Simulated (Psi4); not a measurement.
**GeH2BrF: single-point calculation**

GeH2BrF, computed with wB97X-D/aug-cc-pVDZ, RKS (Psi4 1.11).

The run did not end well. The geometry comes from this level: PBE0-D4/def2-TZVP.

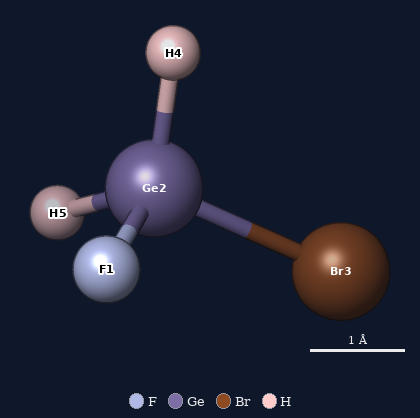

Fig. 1: The input geometry (ball-and-stick view, seen at a tilt; atoms are numbered from 1 in the order of the input). Sticks mark near contacts. Bond lengths as drawn: Br–Ge 2.29 Å, F–Ge 1.73 Å and Ge–H 1.53 Å.

## The input (job.in)
```
memory 1600 mb

molecule {
  F     -1.404200    -0.636400     0.708300
  Ge    -0.067600     0.121600    -0.088700
  Br     1.786000    -1.117800     0.415200
  H      0.076200     1.519100     0.514700
  H     -0.340400     0.039900    -1.590900
  symmetry c1
}

set {
  basis aug-cc-pVDZ
  scf_type df
  diis false
  scf_initial_accelerator none
  maxiter 80
}

energy_value = energy("wb97x-d")
```

Run on 1 thread of AMD EPYC (Zen 5), 16 GiB of memory available, shared host.

Command:
```bash
psi4 -n 1 job.in job.out
```

## Output
```
Psi4 1.11 release

   => Loading Basis Set <=

    Name: AUG-CC-PVDZ
    Role: ORBITAL
    Keyword: BASIS

   => WB97X-D: Empirical Dispersion <=

    Chai and Head-Gordon Dispersion Correction

        s6 =       1.000000

         ---------------------------------------------------------
                                   SCF
                              RKS Reference
                        1 Threads,   1525 MiB Core
         ---------------------------------------------------------

  ==> Geometry <==

    Molecular point group: c1
    Full point group: C1

    Geometry (in Angstrom), charge = 0, multiplicity = 1:

       Center              X                  Y                   Z               Mass
    ------------   -----------------  -----------------  -----------------  -----------------
         F           -2.031206135839    -0.120186914299     0.486377417232    18.998403162730
         GE          -0.694606135839     0.637813085701    -0.310622582768    73.921177761000
         BR           1.158993864161    -0.601586914299     0.193277417232    78.918337600000
         H           -0.550806135839     2.035313085701     0.292777417232     1.007825032230
         H           -0.967406135839     0.556113085701    -1.812822582768     1.007825032230

  Running in c1 symmetry.

  Rotational constants: A =      0.40309  B =      0.06379  C =      0.05633 [cm^-1]
  Rotational constants: A =  12084.46964  B =   1912.30986  C =   1688.82460 [MHz]
  Nuclear repulsion =  436.528656940580106

  Charge       = 0
  Multiplicity = 1
  Electrons    = 78
  Nalpha       = 39
  Nbeta        = 39

  ==> Algorithm <==

  SCF Algorithm Type is DF.
  DIIS disabled.
  MOM disabled.
  Fractional occupation disabled.
  Guess Type is SAD.
  Energy threshold   = 1.00e-06
  Density threshold  = 1.00e-06
  Integral threshold = 1.00e-12

  ==> Primary Basis <==

  Basis Set: AUG-CC-PVDZ
    Blend: AUG-CC-PVDZ
    Number of shells: 47
    Number of basis functions: 113
    Number of Cartesian functions: 121
    Spherical Harmonics?: true
    Max angular momentum: 2

  ==> DFT Potential <==

   => LibXC <=

    Version 7.1.2

   => Composite Functional: WB97X-D <=

    wB97X-D Hyb-GGA Exchange-Correlation Functional

    Deriv               =              1
    GGA                 =           TRUE
    Meta                =          FALSE

    Exchange Hybrid     =           TRUE
    MP2 Hybrid          =          FALSE

   => Exchange-Correlation Functionals <=

    1.0000   wB97X-D range-separated functional

   => Exact (HF) Exchange <=

    0.7780            HF,LR [omega = 0.2000]
    0.2220               HF

   => LibXC Density Thresholds  <==

    XC_HYB_GGA_XC_WB97X_D:  1.00E-14

   => Molecular Quadrature <=

    Radial Scheme          =       TREUTLER
    Pruning Scheme         =           NONE
    Nuclear Scheme         =       TREUTLER

    Blocking Scheme        =         OCTREE
    BS radius alpha        =              1
    Pruning alpha          =              1
    Radial Points          =             75
    Spherical Points       =            302
    Total Points           =         110353
    Total Blocks           =            895
    Max Points             =            256
    Max Functions          =            113
    Weights Tolerance      =       1.00E-15

   => Loading Basis Set <=

    Name: (AUG-CC-PVDZ AUX)
    Role: JKFIT
    Keyword: DF_BASIS_SCF

  ==> Integral Setup <==

  DFHelper Memory: AOs need 0.158 GiB; user supplied 0.797 GiB.
  SCF_SUBTYPE=INCORE selected. In-core MEM_DF algorithm will be used.
  Using in-core AOs.

  ==> MemDFJK: Density-Fitted J/K Matrices <==

    J tasked:                   Yes
    K tasked:                   Yes
    wK tasked:                  Yes
    Omega:                2.000E-01
    Memory [MiB]:               816
    Algorithm:                 Core
    Schwarz Cutoff:           1E-12
    Mask sparsity (%):       0.0313
    Fitting Condition:        1E-10

   => Auxiliary Basis Set <=

  Basis Set: (AUG-CC-PVDZ AUX)
    Blend: AUG-CC-PVDZ-JKFIT
    Number of shells: 156
    Number of basis functions: 538
    Number of Cartesian functions: 649
    Spherical Harmonics?: true
    Max angular momentum: 3

  Cached 100.0% of DFT collocation blocks in 0.321 [GiB].

  Minimum eigenvalue in the overlap matrix is 7.7238340380E-04.
  Reciprocal condition number of the overlap matrix is 1.1030737769E-04.
    Using symmetric orthogonalization.

  ==> Pre-Iterations <==

  SCF Guess: Superposition of Atomic Densities via on-the-fly atomic UHF (no occupation information).

   -------------------------
    Irrep   Nso     Nmo
   -------------------------
     A        113     113
   -------------------------
    Total     113     113
   -------------------------

  ==> Iterations <==

                           Total Energy        Delta E     RMS |[F,P]|

   @DF-RKS iter SAD: -4746.96737925856360   -4.74697e+03   0.00000e+00
   @DF-RKS iter   1: -4751.41152459919249   -4.44415e+00   1.13540e-02
   @DF-RKS iter   2: -4751.87692323439387   -4.65399e-01   7.03243e-03
   @DF-RKS iter   3: -4752.00816893861975   -1.31246e-01   3.30704e-03
   @DF-RKS iter   4: -4752.04179106873380   -3.36221e-02   2.00522e-03
   @DF-RKS iter   5: -4752.05310487300540   -1.13138e-02   1.25206e-03
   @DF-RKS iter   6: -4752.05758501710807   -4.48014e-03   8.95393e-04
   @DF-RKS iter   7: -4752.05941254658319   -1.82753e-03   7.17275e-04
   @DF-RKS iter   8: -4752.06009695475223   -6.84408e-04   6.71617e-04
   @DF-RKS iter   9: -4752.05994435403227    1.52601e-04   7.39266e-04
[... 61 lines of further cycles ...]
   @DF-RKS iter  71: -4375.48782591259351   -9.20083e+01   4.38809e-02
   @DF-RKS iter  72: -4283.47950639136070    9.20083e+01   1.18437e-01
   @DF-RKS iter  73: -4375.48782591257986   -9.20083e+01   4.38809e-02
   @DF-RKS iter  74: -4283.47950639136252    9.20083e+01   1.18437e-01
   @DF-RKS iter  75: -4375.48782591258805   -9.20083e+01   4.38809e-02
   @DF-RKS iter  76: -4283.47950639136070    9.20083e+01   1.18437e-01
   @DF-RKS iter  77: -4375.48782591259351   -9.20083e+01   4.38809e-02
   @DF-RKS iter  78: -4283.47950639135070    9.20083e+01   1.18437e-01
   @DF-RKS iter  79: -4375.48782591257259   -9.20083e+01   4.38809e-02
   @DF-RKS iter  80: -4283.47950639135979    9.20083e+01   1.18437e-01

PsiException: Could not converge SCF iterations in 80 iterations.

  Failed to converge.

psi4.driver.p4util.exceptions.SCFConvergenceError: Could not converge SCF iterations in 80 iterations.

Printing out the relevant lines from the Psithon --> Python processed input file:
    core.set_global_option("BASIS", "aug-cc-pVDZ")
    core.set_global_option("SCF_TYPE", "df")
    core.set_global_option("DIIS", "false")
    core.set_global_option("SCF_INITIAL_ACCELERATOR", "none")
    core.set_global_option("MAXITER", 80)
--> energy_value = energy("wb97x-d")

!------------------------------------------------------!
!                                                      !
!  Could not converge SCF iterations in 80 iterations. !
!                                                      !
!------------------------------------------------------!

    Psi4 run time: 0:00:25.54
```

## What the run reported

- outcome: not converged
- wall time: 26 s
- peak memory: 0.77 GiB

The run did not converge: “Could not converge SCF iterations in 80 iterations.” Its last values are not results.
